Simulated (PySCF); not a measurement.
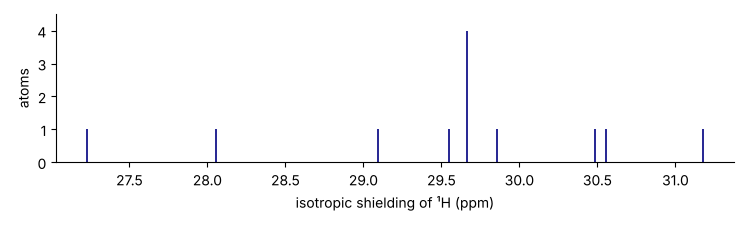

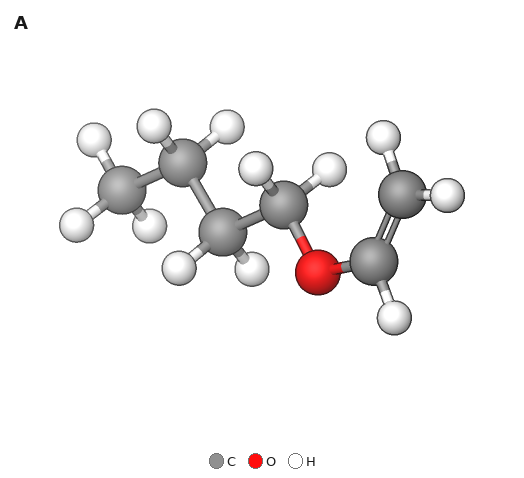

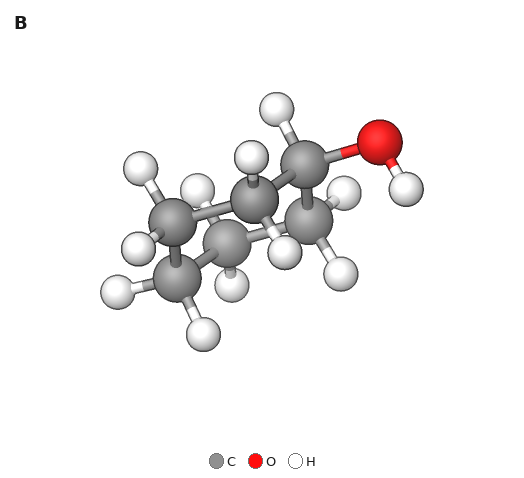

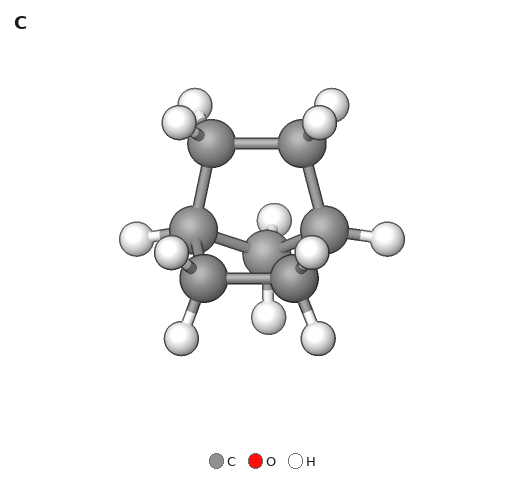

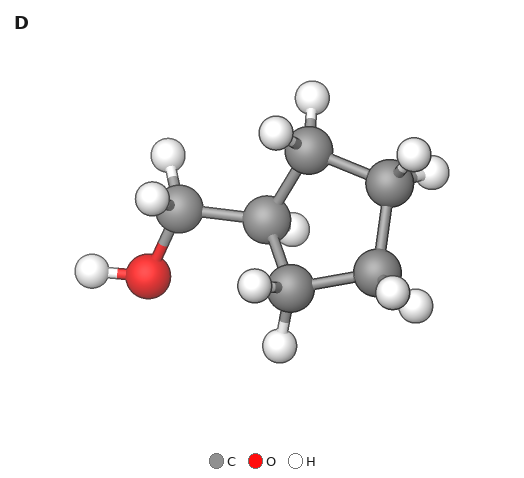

The sticks are computed shieldings of one of the molecules, for one fixed geometry (PBE0-D3(BJ)/def2-SVP) with near-equal lines merged to their mean. Low shielding means a high chemical shift. Method: GIAO PBE0/pcSseg-1 NMR shielding, non-relativistic, gas phase (PySCF 2.14.0).

**Which molecule gives this pattern?**

D, `OCC1CCCC1`. Its 12 H atoms give lines at 27.23, 28.05, 29.09, 29.55, 29.67 (4 atoms), 29.85, 30.49, 30.56, 31.18 ppm.

Timing: 4 timed runs behind this (PBE0/pcSseg-1 NMR shielding; inputs of 19 atoms) took 17 to 23 s of wall time each, on one thread (processor not recorded).
